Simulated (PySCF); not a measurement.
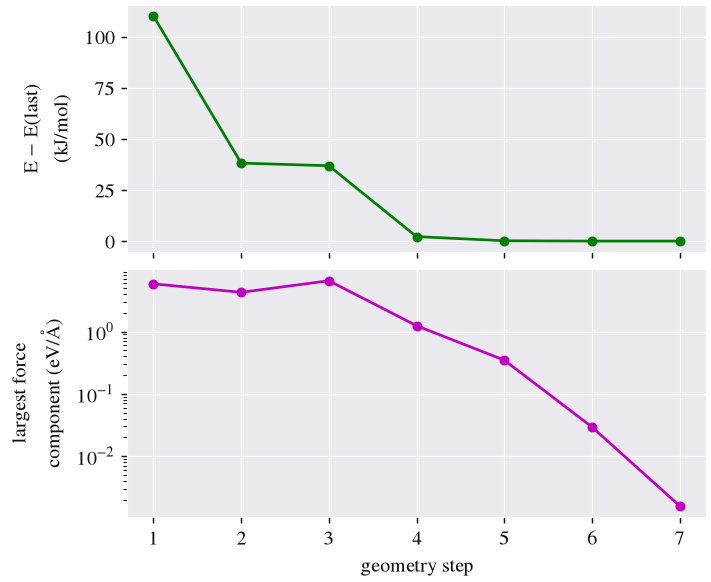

History of a geometry optimisation. The run: CeO2 molecule, by RKS-based PBE0, Ce lcecp-2-TZVP with ECP46, O def2-TZVP; non-relativistic Hamiltonian with scalar-relativistic core potentials; density fitting (PySCF). The start has point group C2v, which is kept. A held symmetry can leave a saddle point.

The optimisation met its thresholds at geometry 7, counting the start as the first. The energy fell by about 110 kJ/mol from the first step to the last. The largest force component goes from about 5.8 eV/Å at the start to 1.6 × 10⁻³ eV/Å at the end.

Timing: the PySCF run behind this (3 atoms in its input) took 10 s of wall time on 4 threads (processor not recorded).
